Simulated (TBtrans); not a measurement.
# Eigenchannels: Pb chain with one Ti atom in line

The transmission of a Pb chain with one Ti atom in line is taken apart here into eigenchannels, independent ways through the junction (PBE in SIESTA and TBtrans, DZP basis). They are numbered by size at each energy, so that one number can stand for different waves at different energies. Spin–orbit coupling is left out, which changes the bands of Pb strongly. Both spins are treated alike.

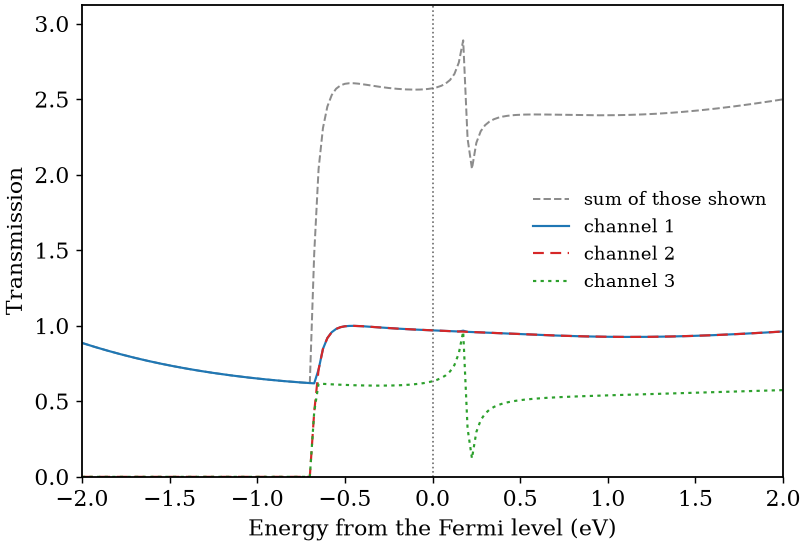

At the Fermi level channel 1, channel 2 and channel 3 pass 0.97, 0.97 and 0.63 of an electron wave for each spin. In this window channel 2 passes more than a tenth only from −0.68 eV on. The leads are straight, evenly spaced chains, which a free chain of such atoms needn't be.

Unless a measurement is named, the values are calculated.

Cost of the run (TBtrans, transmission, PBE, TiPb10, 11 atoms, k-mesh 1×1×2, basis DZP, transverse mesh 1×1): 1.5 s of wall time on 4 MPI ranks of Arm Neoverse V1, shared host. The earlier runs whose files it reads are not counted.
